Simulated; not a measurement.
## SiNH5SF2: nudged elastic band (part 2 of 2)

Continued. System: SiNH5SF2. Method: RHF/6-31G*. The run did not end well. It belongs to a series of runs on one base structure; here: band between the two ends.

Geometry of the input (Å):
```
Si 0.5881  -0.3410  -0.0469
H  0.4124  -0.4920  1.3928
F  2.1041  -0.5280  -0.4614
F  0.2606  1.1743  -0.3919
N  -0.3221  -1.4703  -0.9082
H  -0.1042  -1.7236  -1.8487
H  -1.2708  -1.6652  -0.6661
S  -3.6124  -0.3498  0.9651
H  -3.4286  -0.4441  2.2753
H  -3.3237  0.9435  0.9092
```

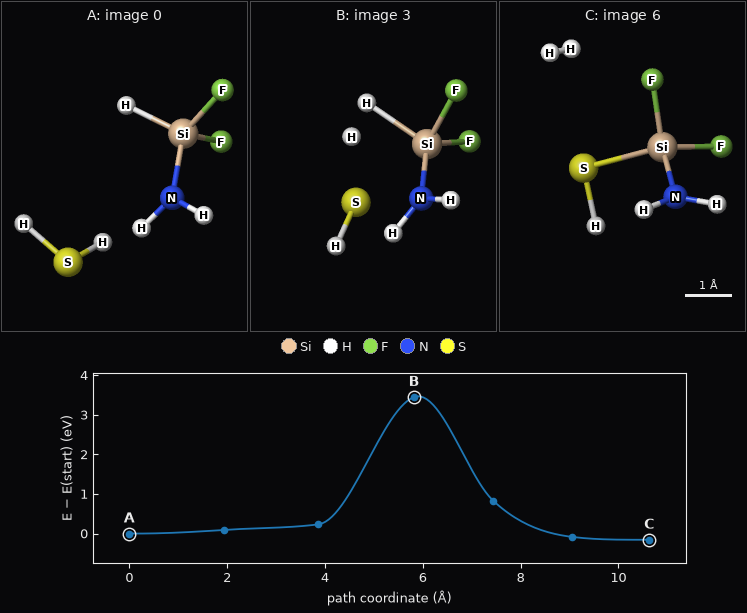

*Images of the last band (counted from 0; ball-and-stick, seen at a tilt) above the energy along the path; the line is a cubic interpolation that uses the forces.*

The highest image is number 3, 3.449 eV above the start and 3.607 eV above the end (the climbing image); the end lies 0.158 eV below the start. The path is 10.63 Å long. The band had not converged after 60 iterations.

```
Unfinished report: {"positions_ang":[[-0.22990204844306053,-0.06641747456485218,-0.033767177797553005],[-0.05960297935993921,-0.17495422668538235,1.5794604756591004],[1.347390298523428,-0.21822290125283775,-0.1487759540417135],[-0.35084567260196875,1.4112959739647999,-0.5568214075019668],[-0.7721495329940943,-1.4834068479312992,-0.7560877280974228],[-1.659809375786346,-1.9027132938355484,-0.6095579577084868],[-0.23094485862436107,-1.914927326579043,-1.4730897264364653],[-2.555881999852222,0.34714008001985946,0.9518270938954497],[-3.1789339185873975,-0.7994690701050894,0.6840245052739283],[-1.005819922274039,-0.09462492303060743,1.5819848667551313]],"unchecked":["starts","cluster_reference","orbital_swaps","neighbouring_geometries","increment"],"mean_field":{"relativity":"none","state":{"energy":{"ev":-25652.157729007842,"hartree":-942.6994088840274},"converged":true,"gradient_ev":0.00001603737821963634,"stability":{"kind":"minimum","curvature_ev":32.97479626439956},"curvature_floor_ev":0.00030000000000000003,"spin_squared":-1.7763568394002505e-14},"others":[],"fillings":{"estimated":0,"unestimated":0,"tried":0,"untried":0,"excluded_magnetic_sites":0},"n_dropped_functions":0,"n_trapped_functions":0,"passes":{"evaluations":3,"products":24},"factors":{"origin":"Cholesky decomposition","count":949,"bound_ev":0.000672005302673384},"gradient_stop_ev":0.00009,"reference_kind":"stationary","symmetry":{"irreps":["A"],"axes":[[0.9986386213561486,0.005037847214144087,-0.05191843633371277],[-0.004305864817830049,0.9998898906284269,0.01420092064773453],[0.05198426169583847,-0.013958034049235594,0.9985503541741995]],"occupied":[{"A":30},{"A":30}]},"held":{"pivots":949,"left_out":0,"joined":0},"density_repulsion":{"missed_ev":0.0000610447267208772,"excess_ev":2.0096818180329238e-8,"most_excess_ev":0.000162,"are_drawn_again":false,"n_first_factors":949,"energy_change_ev":0.0,"n_dropped_ends":0}},"factors":{"origin":"Cholesky decomposition","count":949,"bound_ev":0.000672005302673384},"n_frozen":0,"n_occupied":[30,30],"n_virtual":[63,63],"reference":{"ev":-25652.157729007842,"hartree":-942.6994088840274},"total":{"ev":-25652.157729007842,"hartree":-942.6994088840274},"forces_ev_per_angstrom":[[0.12025617472176504,-0.29871627930135003,0.13094296604819006],[0.10344156673271687,0.07686190135768729,-0.23577365630584413],[0.24381530582406483,-0.0827192374306492,-0.2033434263922947],[-0.02065831785781344,0.08797222096044652,0.05332105061647964],[-0.006655401298810393,0.26952985650964356,0.0819956864021991],[-0.10123247291325706,0.10743826985395453,-0.29219277726803555],[0.19252849153223067,-0.1885934734082744,0.12680997783782819],[-0.05211611516191902,-0.09856097372730012,0.13168713338796742],[0.13434195454402922,0.020867006000969336,0.25320588698795177],[-0.6137211861272606,0.10592070918524933,-0.046652841312999224]],"charge_distribution":{"dipole_moment_e_ang":[0.0011491899900422649,-0.7471942098764917,-0.08896352779350088],"mulliken_charges_e":[1.4945215086397887,-0.09110505858201834,-0.48291682515116463,-0.44917987824895,-1.0106067191580141,0.3933282676508484,0.4016748724242857,-0.46398527091282915,0.09007687255064512,0.11819223078738617],"lowdin_charges_e":[0.34901701424722553,-0.05863889593007299,-0.15813637386522572,-0.12301561871184852,-0.5245595026816225,0.25154379167929897,0.26611493130013564,-0.2697700498840021,0.051358925475346484,0.21608577837078224]},"n_threads":1,"memory_gib":1.7045454550534487,"seconds":{"hamiltonian":1.924104486,"orbitals":0.0,"second_order":0.0,"solver_start":0.0,"cycles":0.0,"cycle":0.0,"perturbative":0.0,"full_ci_increment":0.0,"forces":0.0}}
this run last wrote the band of iteration 60 to [file]
Error: NEB band did not converge after 60 iterations: max|band force component| = 4.01e-1 eV/Å (threshold 5.0e-2); raise `neb.max_iterations` in a new run, which can start from the last band evaluated (`neb.initial_path`, with `crystal.atoms` and `neb.final_atoms` set to its first and last images), add images, or start from endpoints closer to local minima. Where this run's directory can be resumed (`checkpoint.write`), a resume goes on for up to `neb.max_iterations` more; to start a new run from the last band, take its images' positions from the `neb_iteration` event of iteration 60 (`data.images[].positions_ang`), in the event stream of the run that computed that iteration (not this run's, if it was resumed behind it). With `checkpoint.write`, `steps/00-neb/state/checkpoint.json` in the run directory holds the last saved band, under `neb.evaluated.images[].positions_ang` (a band under a hybrid functional on support functions is neither saved nor resumed: `neb.initial_path` says where its path is): check the last entry of `neb.iterations` there, which is earlier than 60 if that iteration was not saved or its write failed. If the band's step has no `state` directory and holds `state.next`, a write was cut short, and the file is under `state.next` instead (behind a loss of power it can be under `state.prev`)
this run wrote the band of iteration 60 to [file] as well, whether or not its events were kept: a new run's `neb.initial_path` can list its `images[].positions_ang`
a run's events are kept only if it was started with --events-out <file>, and are in that file
```

The last band as extended XYZ (Å, eV, eV/Å):
```
10
Properties=species:S:1:pos:R:3:forces:R:3 image=0 energy=-25655.60689
Si    0.5881   -0.3410   -0.0469   -0.0086  -0.0113   0.0072
H     0.4124   -0.4920    1.3928    0.0071  -0.0009  -0.0139
F     2.1041   -0.5280   -0.4614   -0.0043   0.0043   0.0029
F     0.2606    1.1743   -0.3919   -0.0031  -0.0028   0.0011
N    -0.3221   -1.4703   -0.9082   -0.0035   0.0046  -0.0017
H    -0.1042   -1.7236   -1.8487   -0.0078  -0.0006   0.0169
H    -1.2708   -1.6652   -0.6661    0.0208   0.0046  -0.0132
S    -3.6124   -0.3498    0.9651   -0.0015   0.0075   0.0126
H    -3.4286   -0.4441    2.2753   -0.0012  -0.0004  -0.0072
H    -3.3237    0.9435    0.9092    0.0022  -0.0051  -0.0047
10
Properties=species:S:1:pos:R:3:forces:R:3 image=1 energy=-25655.51588
Si    0.3840   -0.2664   -0.0206    0.0235  -0.0043  -0.0040
H     0.3235   -0.2852    1.4387    0.0116  -0.0054   0.0013
F     1.9013   -0.4181   -0.4379    0.0310  -0.0161  -0.0021
F    -0.1181    1.1733   -0.4471    0.0211   0.0059  -0.0123
N    -0.4916   -1.4618   -0.8218    0.0160   0.0124   0.0013
H    -0.0647   -2.2525   -1.2497    0.0393  -0.0196  -0.0560
H    -1.4675   -1.3825   -1.0061   -0.0102  -0.0152   0.0021
S    -3.3614    0.2050    0.7815   -0.0451  -0.0018   0.0120
H    -3.4889   -0.8786    1.5351   -0.0263   0.0082   0.0388
H    -2.3131    0.6705    1.4471   -0.0611   0.0359   0.0188
10
Properties=species:S:1:pos:R:3:forces:R:3 image=2 energy=-25655.37524
Si    0.3315   -0.2266   -0.0360    0.0760  -0.0094  -0.0218
H     0.1896   -0.3341    1.4129    0.0407  -0.0169  -0.0269
F     1.8727   -0.2642   -0.3861    0.0791  -0.0265  -0.0379
F    -0.1347    1.1980   -0.5390    0.0582  -0.0051  -0.0101
N    -0.5500   -1.4557   -0.7805   -0.0044  -0.0606   0.1321
H    -1.0002   -2.1846   -0.2699    0.1034   0.0276  -0.0116
H    -0.7883   -1.4643   -1.7456   -0.0126   0.0044  -0.1719
S    -3.2139    0.4288    1.0696   -0.1306  -0.0122   0.1201
H    -3.3847   -0.8716    0.8683   -0.0392   0.0287   0.0075
H    -2.0185    0.2780    1.6256   -0.1706   0.0700   0.0207
10
Properties=species:S:1:pos:R:3:forces:R:3 image=3 energy=-25652.15773
Si   -0.2299   -0.0664   -0.0338    0.1203  -0.2987   0.1309
H    -0.0596   -0.1750    1.5795    0.1034   0.0769  -0.2358
F     1.3474   -0.2182   -0.1488    0.2438  -0.0827  -0.2033
F    -0.3508    1.4113   -0.5568   -0.0207   0.0880   0.0533
N    -0.7722   -1.4834   -0.7561   -0.0067   0.2695   0.0820
H    -1.6598   -1.9027   -0.6096   -0.1012   0.1074  -0.2922
H    -0.2309   -1.9149   -1.4731    0.1925  -0.1886   0.1268
S    -2.5559    0.3471    0.9518   -0.0521  -0.0986   0.1317
H    -3.1789   -0.7995    0.6840    0.1343   0.0209   0.2532
H    -1.0058   -0.0946    1.5820   -0.6137   0.1059  -0.0467
10
Properties=species:S:1:pos:R:3:forces:R:3 image=4 energy=-25654.77853
Si   -0.5715    0.0251   -0.3074   -0.2822   0.1798  -0.2924
H     0.1227   -0.2989    2.2440    0.1739  -0.1361   0.5687
F     0.9191   -0.0161    0.2493   -0.4084   0.1533   0.3108
F    -0.4275    1.3067   -1.2137   -0.0896  -0.0354  -0.5007
N    -0.8826   -1.4658   -1.0126   -0.3132  -0.1519  -0.1646
H    -1.5351   -2.0953   -0.5922    0.0862   0.0299  -0.2424
H    -0.2646   -1.9173   -1.6464    0.1942  -0.1234  -0.0835
S    -2.3671    0.4304    0.8368    0.1360   0.1357  -0.1622
H    -3.0904   -0.5795    0.3618    0.1285   0.1019  -0.0528
H    -0.5996   -0.2856    2.2997    0.3745  -0.1538   0.6191
10
Properties=species:S:1:pos:R:3:forces:R:3 image=5 energy=-25655.69154
Si   -0.7248    0.0890   -0.4630   -0.0178   0.0020  -0.0457
H     0.3258   -0.5202    2.6391    0.0200  -0.0298   0.0760
F     0.5391    0.4410    0.4197   -0.0396   0.0531   0.0148
F    -0.5624    1.0258   -1.7232   -0.0345  -0.0360  -0.0998
N    -0.8215   -1.5017   -1.0073   -0.0339  -0.0113   0.0155
H    -1.1848   -2.2311   -0.4324    0.0555  -0.0158  -0.0119
H    -0.2847   -1.8442   -1.7743    0.0314  -0.0004  -0.0561
S    -2.4323    0.5382    0.7027    0.0295   0.0178   0.0133
H    -3.2935   -0.0760   -0.1002   -0.0140   0.0655  -0.0025
H    -0.2573   -0.8171    2.9581    0.0034  -0.0452   0.0964
10
Properties=species:S:1:pos:R:3:forces:R:3 image=6 energy=-25655.76448
Si   -0.9072    0.1736   -0.5595    0.0167   0.0132  -0.0090
H     0.5723   -0.7911    3.0069    0.0017   0.0071  -0.0068
F     0.1349    0.6725    0.5217   -0.0098  -0.0069  -0.0091
F    -0.5521    0.9612   -1.8824   -0.0025  -0.0088   0.0138
N    -0.8242   -1.4606   -0.9585    0.0008   0.0133   0.0031
H    -1.1040   -2.1849   -0.3335   -0.0038  -0.0063   0.0043
H    -0.2135   -1.7851   -1.6781    0.0064  -0.0091  -0.0094
S    -2.7811    0.7049    0.2598   -0.0101   0.0077   0.0115
H    -3.5257    0.1236   -0.6725    0.0003  -0.0034  -0.0060
H     0.5041   -1.3103    3.5153    0.0002  -0.0069   0.0076
```

Outcome:

| quantity | value |
| --- | --- |
| outcome | not converged |
| highest image above the start (band not converged) | 3.449 eV |
| highest image above the end | 3.607 eV |
| wall time | 9.8 min |
| peak memory | 0.19 GiB |

Diagnosis:

The run did not converge: “NEB band did not converge after 60 iterations: max|band force component| = 4.01e-1 eV/Å (threshold 5.0e-2); raise `neb.max_iterations` in a new run, which can start from the last band evaluated (`neb.initial_path`, with `crystal.atoms` and `neb.final_atoms` set to its first and last images), add images, or start from endpoints closer to local minima …” Its last values aren't those of a finished run.

Hardware: one thread of Arm Neoverse V1. The host was shared with other jobs. The program was a development build.
